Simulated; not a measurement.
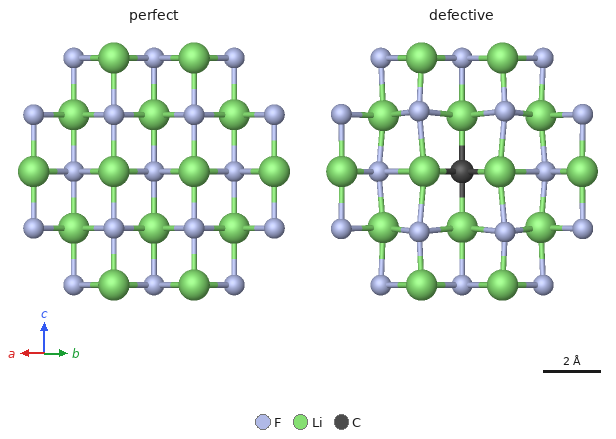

Left: perfect LiF. Right: the same region with one point defect, after relaxing the atoms in a supercell of 64 sites. A ball-and-stick model of the atoms within 5.4 Å of one point, in a slice 3.4 Å thick across the line of sight, seen along [110].

The calculation used an electronic-structure code, DFT, PBEsol, PAW, plane waves. Settings: plane-wave cutoff 420 eV; k-point mesh 1 × 1 × 1; mesh shifted by (0.25, 0.25, 0.25); collinear spin. Fermi-Dirac smearing of 0.01 eV. A uniform background neutralises the charged cell. The axes drawn are those of the host's conventional cell.

Question: Which defect is it?

Answer: A fluorine atom is replaced by carbon.

The charge state of the cell is −2.

Question: How does the lattice respond?

Answer: In the host the F atom has 6 Li at 2.00 Å; the C atom ends with 6 Li at 1.94 to 1.97 Å. Of the host's atoms, a fluorine atom moves furthest from its site, by 0.21 Å. The cell's net moment is 1.00 μB.

Limits of the set-up: the periodic images lie only 8.0 Å apart, so the values are limited by the cell's size; the cell is charged, on a uniform background, and energies carry no finite-size correction.

Timing: the PBEsol relaxation behind this (64 atoms in its input) took 58 s on 7 threads of Arm Neoverse V2. Launch command: `dft run in.yaml --threads 7 --pin off --max-ram 13300MiB --runs-dir r --events-out ev --progress --plain`. The machine was shared, so the time is rough. The program was a development build.
